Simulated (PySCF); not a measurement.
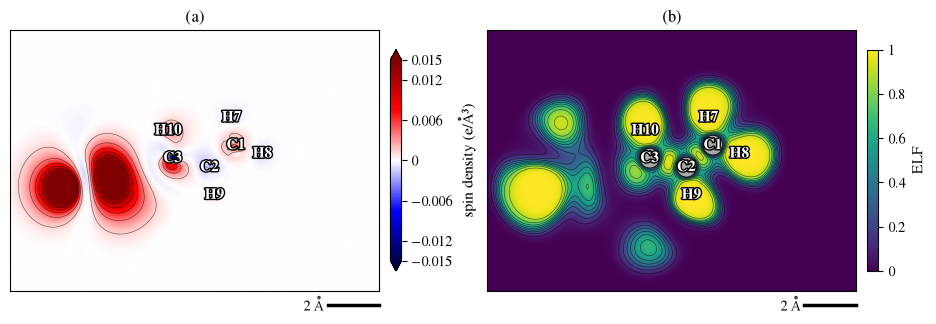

*C3H11PSi2 (charge −1, doublet). (a) spin density (α minus β); (b) ELF on the plane of atoms C2, C1 and H8. Grey discs cover the atomic cores in the ELF map.*

Geometry: GFN2-xTB.

Level of theory: UKS B3LYP, pcH-1 on C H P Si, non-relativistic, mean-field spin-orbit, GIAO (PySCF 2.14.0, density-fitted response routines).

Input file:

```
{"job": {"kind": "epr", "basis": "pcH-1"}, "charge": -1, "multiplicity": 2}
C     -2.932198    -0.890093     0.062713
C     -1.860734    -0.310313     0.590409
C     -0.492044    -0.829267     0.558811
Si     0.610521     0.208299    -0.692405
Si     2.764622    -0.326578     0.159249
P      0.319745     2.337687     0.061427
H     -2.871728    -1.860985    -0.406126
H     -3.904896    -0.421517     0.062355
H     -1.956119     0.675377     1.039894
H     -0.468444    -1.874136     0.242867
H     -0.035021    -0.761468     1.547783
H     -0.534808     0.261760    -1.778008
H      3.669110    -0.358477     1.373396
H      2.915222    -1.754989    -0.238544
H      3.704508     0.387999    -0.750315
H      1.482938     2.790260    -0.513860
H     -0.417671     2.738471    -1.030633
```

Launched as:

```sh
OMP_NUM_THREADS=1 python probes_run.py task.json out
```

### What do the fields say about this system?

The section cuts through C and H sites. C–C (1.33 Å): the ELF peaks at about 0.95 between the atoms: a multiple bond. C–H (1.08 Å): the ELF climbs to about 1 towards the hydrogen, as it does in any bond to H (an ordinary covalent bond to hydrogen). C–C (1.46 Å): the ELF peaks at about 0.95 between the atoms (a shared electron pair). The unpaired spin (1 electron) lies mostly on Si4 (about 0.4), Si5 (about 0.3), H12 (about 0.1) and H13 (about 0.1), in electrons by Hirshfeld's partition.

The PySCF run behind this (17 atoms in its input) took 1.8 min on one thread of Arm Neoverse V1, with a peak memory of 0.96 GiB. The host was shared, so the time is rough.
